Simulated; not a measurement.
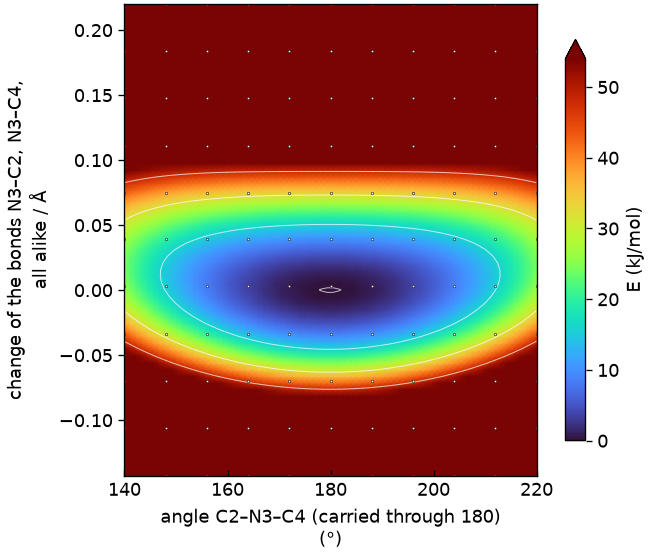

Cu(CNMe)(SH) (C₂H₄CuNS). 
- First axis: angle C2–N3–C4 (carried through 180). Second axis: change of the bonds N3–C2, N3–C4, all alike.
- Nothing is relaxed (all other coordinates rigid).
- Grid: 11 × 11 points.
- Points are written as (first, second).
- Energies are in kJ/mol, from the lowest grid point.
- Method: RKS PBE-D4/def2-SVP.

Drawn: a smooth colour map with a few white contour lines, dots at the grid points, one colour for all values above the top of the scale. Between grid points the surface is interpolated.

Q: Where is the minimum, and how stiff is the well along each coordinate?

A: The interpolated minimum is at the first coordinate ≈ 180°, the second coordinate ≈ 0.000 Å. The curvatures there are about 0.96 eV/rad² and 145 eV/Å², with a cross term of about 0 eV/(rad·Å). Round the minimum the two coordinates are nearly uncoupled. (1 eV is 96.5 kJ/mol.)

Time and hardware: the run behind this (9 atoms in its input) took 19 min (wall time) on one thread of Arm Neoverse N1. The host was shared with other jobs. The program was a development build.
